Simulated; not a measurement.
# Bands of 1T-PbI₂ bilayer along high-symmetry lines in an electric field

1T-PbI₂ bilayer; a = 4.554 Å in the plane. Calculated with the PBE functional (a plane-wave cutoff of 420 eV and 12 × 12 × 1 k-points). The field stands at right angles to the layer. Each panel has its zero at its own valence-band top.

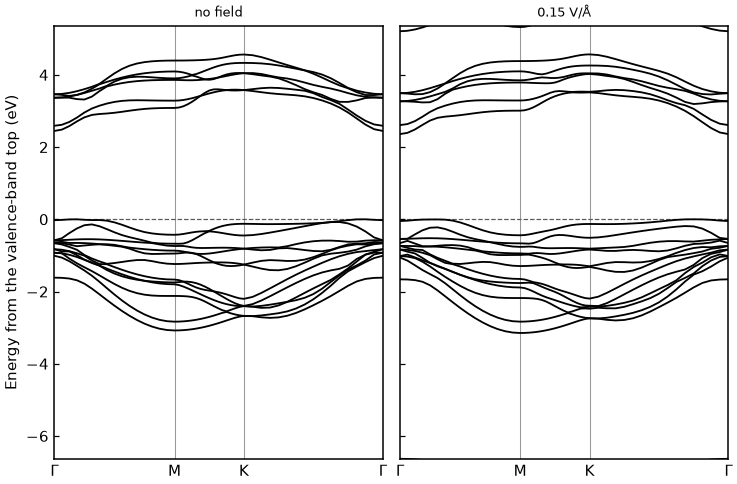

| field | gap on the path (eV) | smallest vertical gap (eV) | valence top | conduction bottom |
| --- | --- | --- | --- | --- |
| no field | 2.45 | 2.47 | between Γ and K (about 12 % of the way from Γ) | Γ |
| 0.15 V/Å | 2.36 | 2.41 | between Γ and K (about 25 % of the way from Γ) | Γ |

The gap on this path is largest with no field, 2.45 eV, and smallest with 0.15 V/Å, 2.36 eV. Gaps from PBE tend to fall short of measured ones, often by a third or more. Spin–orbit coupling is left out.

Measured cost of the runs behind these results (PBE-D3(BJ), PbI2, 6 atoms, k-mesh 12×12×1, cutoff 420 eV), all on 4 threads of Intel Xeon 6975P-C (Granite Rapids), shared host:

| run | wall time |
| --- | --- |
| SCF, bands and DOS | 23 s |
| SCF and bands | 18 s |
